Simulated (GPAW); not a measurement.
# CF3: atomisation calculation

CF3, multiplicity 2, computed with revPBE/real-space grid, UKS, scalar-relativistic datasets (GPAW 26.7.0).

The geometry comes from this level: PBE0-D4/def2-TZVP.

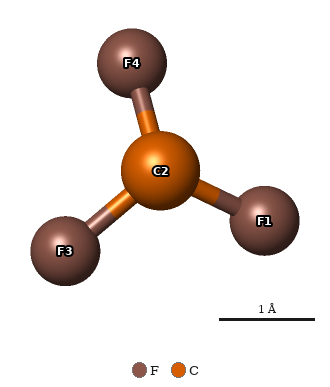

The input geometry (ball-and-stick view, seen at a tilt; atoms are numbered from 1 in the order of the input).

Key numbers:

```csv
quantity,value
outcome,converged
energy relative to the program's reference atoms,−19.2202 eV
atomisation energy,15.146 eV
dipole moment,0.16 D
hardware,"1 thread of Arm Neoverse V2, 24 GiB of memory available, shared host"
wall time,74 s
peak memory,0.87 GiB
```

Input (cf3_atomise.py):
```python
from ase import Atoms
from ase.io import read
from gpaw import GPAW

# Structure
atoms = read('cf3.sdf')
atoms.center(vacuum=4.0)
atoms.set_initial_magnetic_moments([0.25, 0.25, 0.25, 0.25])

# Calculator
dft = GPAW(mode='fd',
           h=0.18,
           xc='revPBE',
           occupations={'name': 'fermi-dirac', 'width': 0.0, 'fixmagmom': True},
           maxiter=150,
           symmetry='off',
           txt='-')
atoms.calc = dft

xcs = ['LDA_X+LDA_C_VWN', 'WC', 'MGGA_X_MS2+GGA_C_REGTPSS', 'LDA', 'GGA_XC_B97_D', 'revTPSS']
e = atoms.get_potential_energy()
e_mol = {'revPBE': e}
for xc in xcs:
    e_mol[xc] = e + dft.get_xc_difference(xc)

# Free atoms in the same box, Hund's rule
e_atom = {}
for symbol in sorted(set(atoms.symbols)):
    atom = Atoms(symbol, cell=atoms.cell, pbc=atoms.pbc)
    atom.center()
    atom.calc = GPAW(mode='fd',
                     xc='revPBE',
                     symmetry='off',
                     hund=True,
                     h=0.18,
                     maxiter=150,
                     txt=f'{symbol}_atom.txt')
    e = atom.get_potential_energy()
    e_atom[symbol] = {'revPBE': e}
    for xc in xcs:
        e_atom[symbol][xc] = e + atom.calc.get_xc_difference(xc)

atomisation = {xc: sum(e_atom[x][xc] for x in atoms.symbols) - e_mol[xc] for xc in e_mol}
for xc, de in atomisation.items():
    print(f'{xc:32} {de:9.3f} eV')
```

File cf3.sdf:
```

     RDKit          3D

  4  3  0  0  0  0  0  0  0  0999 V2000
   -1.2275    0.0249    0.2654 F   0  0  0  0  0  0  0  0  0  0  0  0
   -0.0395   -0.0595   -0.2867 C   0  0  0  0  0  3  0  0  0  0  0  0
    0.6589   -1.0449    0.2273 F   0  0  0  0  0  0  0  0  0  0  0  0
    0.6081    1.0795   -0.2059 F   0  0  0  0  0  0  0  0  0  0  0  0
  2  1  1  0
  3  2  1  0
  4  2  1  0
M  RAD  1   2   2
M  END
$$$$
```

Launch command:
```bash
python3 cf3_atomise.py
```

Output:
```
__  _  _
 | _ |_)|_||  |
 |__||  | ||/\| - 26.7.0

units:  Angstrom and eV
cores:  1
OpenMP: False

Versions:
  Python: 3.12.14
  ASE:    3.29.0
  Numpy:  2.5.5
  Scipy:  1.18.1
  Libxc:  7.0.0

        _gpaw.cpython-312-aarch64-linux-gnu.so

Input parameters:
  mode=FD(),
  h=0.18,
  maxiter=150,
  occupations=Occupations(name='fermi-dirac', width=0.0, fixmagmom=True),
  symmetry=Symmetry(point_group=False, time_reversal=False),
  xc=XC(name='revPBE')

Diagonalizing LCAO Hamiltonian
Converting LCAO to fd mode
       .-----------------------.
      /|                       |
     / |                       |
    /  |                       |
   /   |                       |
  /    |                       |
 *     |                       |
 |     |                       |
 |     |      F    F           |
 |     |         CF            |
 |     |                       |
 |     .-----------------------.
 |    /                       /
 |   /                       /
 |  /                       /
 | /                       /
 |/                       /
 *-----------------------*

Atoms  # Å, Bohr magnetons
|   | symbol |        x |        y |        z |    initial magnetic moments |
|---|--------|----------|----------|----------|-----------------------------|
| 0 |      F | 4.000000 | 5.069800 | 4.552100 | ( 0.0000,  0.0000,  0.2500) |
| 1 |      C | 5.188000 | 4.985400 | 4.000000 | ( 0.0000,  0.0000,  0.2500) |
| 2 |      F | 5.886400 | 4.000000 | 4.514000 | ( 0.0000,  0.0000,  0.2500) |
| 3 |      F | 5.835600 | 6.124400 | 4.080800 | ( 0.0000,  0.0000,  0.2500) |

Unit cell  # Å
| periodic |        x |         y |        z |   lengths |    angles |
|----------|----------|-----------|----------|-----------|-----------|
|       no | 9.886400 |  0.000000 | 0.000000 |  9.886400 | 90.000000 |
|       no | 0.000000 | 10.124400 | 0.000000 | 10.124400 | 90.000000 |
|       no | 0.000000 |  0.000000 | 8.552100 |  8.552100 | 90.000000 |

Number of symmetries: 1
Symmetry operations  # r_c * U_cc + t_c -> r_c
|   | kind |            matrix            |
|---|------|------------------------------|
| 0 |  E   |  1, 0, 0,  0, 1, 0,  0, 0, 1 |

BZ-sampling:
  Number of BZ points: 1
  Number of IBZ points: 1

  Monkhorst-Pack size: [1, 1, 1]
  Monkhorst-Pack shift: [0, 0, 0]

K-points  # in reciprocal-cell coordinates
|   |                                coordinates |     weight |
|---|--------------------------------------------|------------|
| 0 | (  0.00000000,   0.00000000,   0.00000000) | 1.00000000 |

Uniform wave function grid shape: (np.int64(55), np.int64(55), np.int64(47))
Spin-components: 2 (collinear spins)
Bands:           16
Projectors:      20
Spin-degeneracy: 1
Datatype:        float64

  Storage: CPU
  Wave functions: 36_396_800 bytes (36_396_800 per core)

Parallelization:
  kpt:    1
  domain: 1
  band:   1

Density:
  Valence electrons: 25.0
  Components: 2
  Grid points: [56 56 48]
  Charge: 0.0  # |e|

Potential:
  Grid points: [56 56 48]

species:
  F:
    name:    Fluorine
    Z:       9.0
    valence: 7
    core:    2
    charge:  0.0  # [|e|]
    file:    F.revPBE.gz
    compensation charges:
      type: gauss
      rc: 0.20  # [Å]
      lmax: 2
    cutoffs:
      filter: 1.14  # [Å]
      core: 0.74  # [Å]
    projectors
    | kind |    occ | energy [eV] | rcut [Å] |
    |------|--------|-------------|----------|
    |   2s |  2.000 |     -29.933 |    0.635 |
    |   2p |  5.000 |     -11.043 |    0.635 |
    |    s |        |      -2.721 |    0.635 |
    |    p |        |      16.168 |    0.635 |
    |    d |        |       0.000 |    0.635 |

    Using partial waves for F as LCAO basis

  C:
    name:    Carbon
    Z:       6.0
    valence: 4
    core:    2
    charge:  0.0  # [|e|]
    file:    C.revPBE.gz
    compensation charges:
      type: gauss
      rc: 0.20  # [Å]
      lmax: 2
    cutoffs:
      filter: 1.14  # [Å]
      core: 1.14  # [Å]
    projectors
    | kind |    occ | energy [eV] | rcut [Å] |
    |------|--------|-------------|----------|
    |   2s |  2.000 |     -13.783 |    0.635 |
    |   2p |  2.000 |      -5.237 |    0.635 |
    |    s |        |      13.429 |    0.635 |
    |    p |        |      21.974 |    0.635 |
    |    d |        |       0.000 |    0.635 |

    Using partial waves for C as LCAO basis

Reference energy: -9176.416170  # eV

eigensolver:
  PPCG
  Converge bands: occupied
  niter=2

density mixing:
  MSR1-Mixer
  Pratt-step length: 0.05
  Maximum mixing coefficient: 0.75
  Old densities: 10
  SVD Regularization: 0.005
  Good broyden scale: 1.0
  Trust region scale: 1.0
  Backstep threshold: 4.0
  History deletion threshold: 6.0
  Fourier metric: weight=20.0, sigma=0.015

occupation numbers:
  Fixed magnetic moment: 1.000
  # Zero width

FastPoissonSolver using
    Stencil: 6*3+1=19 point O(h^6) finite-difference Laplacian
    FFT axes: []
    FST axes: [np.int64(2), np.int64(0), np.int64(1)]

xc functional:
  name: revPBE with 2 nearest neighbor stencil
interpolation: tri-quintic # 5. degree polynomial

Initialization done in: 1.218 s

convergence criteria:
- Maximum [total energy] change in last 3 cyles: 0.0005 eV / valence electron
- Maximum integral of absolute [dens]ity change: 0.0001 electrons / valence electron
- Maximum integral of absolute [eigenst]ate change: 4e-08 eV^2 / valence electron
maximum number of iterations: 150

SCF iterations
|iter     |     time |      energy | eigst |  dens |  magmom |
|---------|----------|-------------|-------|-------|---------|
|iter:   1| 00:00:02 |  -19.286577 | +1.04 |       |  +0.9991|
|iter:   2| 00:00:03 |  -19.235855 | -0.28 | -0.91 |  +0.9991|
|iter:   3| 00:00:05 |  -19.104869 | +0.14 | -0.95 |  +0.9997|
|iter:   4| 00:00:07 |  -19.190317 | -0.86 | -1.39 |  +0.9999|
|iter:   5| 00:00:09 |  -19.216978 | -1.49 | -1.73 |  +1.0000|
|iter:   6| 00:00:11 |  -19.219623 | -2.04 | -2.30 |  +1.0000|
|iter:   7| 00:00:14 |  -19.220114c| -2.95 | -2.67 |  +1.0000|
|iter:   8| 00:00:16 |  -19.220173c| -3.58 | -3.11 |  +1.0000|
|iter:   9| 00:00:19 |  -19.220187c| -4.27 | -3.42 |  +1.0000|
|iter:  10| 00:00:20 |  -19.220189c| -4.85 | -3.87 |  +1.0000|
|iter:  11| 00:00:22 |  -19.220189c| -5.58 | -4.24c|  +1.0000|
|iter:  12| 00:00:24 |  -19.220189c| -6.10 | -4.54c|  +1.0000|
|iter:  13| 00:00:26 |  -19.220189c| -6.70 | -4.98c|  +1.0000|
|iter:  14| 00:00:27 |  -19.220189c| -7.44c| -5.47c|  +1.0000|

Converged in 14 steps
SCF loop duration: 26.012 s (1.858 s/step)
Energy contributions relative to reference atoms: (reference = -9176.416170)

Energy contributions:
  Kinetic:          27.492439
  Coulomb:         -27.098005
  Zero:              0.717984
  External:          0.000000
  Xc:              -20.332607
  Entropy:           0.000000
  Spinorbit:         0.000000
  ----------------------------
  Free energy:     -19.220189
  Extrapolated:    -19.220189

dipole moment: (-0.004160, -0.006365, -0.031420)  # |e|*Ang

Total magnetic moment: (0.000000, 0.000000, 1.000000)

Local magnetic moments
|        x |        y |        z |
|----------|----------|----------|
| 0.000000 | 0.000000 | 0.071039 |  # F    0
| 0.000000 | 0.000000 | 0.282777 |  # C    1
| 0.000000 | 0.000000 | 0.071056 |  # F    2
| 0.000000 | 0.000000 | 0.070972 |  # F    3

Fermi levels: -1.688, -4.772
Eigenvalues  # (at kpt = [0.000, 0.000, 0.000])
| band index |      eig [eV] | occ [0-1] |      eig [eV] | occ [0-1] |
|------------|---------------|-----------|---------------|-----------|
|          0 |       -34.029 |     1.000 |       -33.829 |     1.000 |
|        ... |               |           |               |           |
|          5 |       -15.334 |     1.000 |       -15.123 |     1.000 |
|          6 |       -14.230 |     1.000 |       -13.433 |     1.000 |
|          7 |       -11.857 |     1.000 |       -11.704 |     1.000 |
|          8 |       -11.855 |     1.000 |       -11.702 |     1.000 |
|          9 |       -11.035 |     1.000 |       -10.866 |     1.000 |
|         10 |       -11.034 |     1.000 |       -10.865 |     1.000 |
|         11 |       -10.309 |     1.000 |       -10.235 |     1.000 |
|         12 |        -6.045 |     1.000 |        -3.499 |     0.000 |
|         13 |         0.122 |     0.000 |         0.355 |     0.000 |
|         14 |         1.015 |     0.000 |         1.150 |     0.000 |
|         15 |         1.044 |     0.000 |         1.178 |     0.000 |

Gap: 3.621 eV
Transition (v -> c):
  (s=1, k=0, n=12, [0.00, 0.00, 0.00]) -> (s=0, k=0, n=13, [0.00, 0.00, 0.00])
No difference between direct/indirect transitions
vacuum-level: 0.000  # V
revPBE                              15.146 eV
LDA_X+LDA_C_VWN                     19.109 eV
WC                                  16.941 eV
MGGA_X_MS2+GGA_C_REGTPSS            14.623 eV
LDA                                 19.108 eV
GGA_XC_B97_D                        15.251 eV
revTPSS                             15.217 eV
```
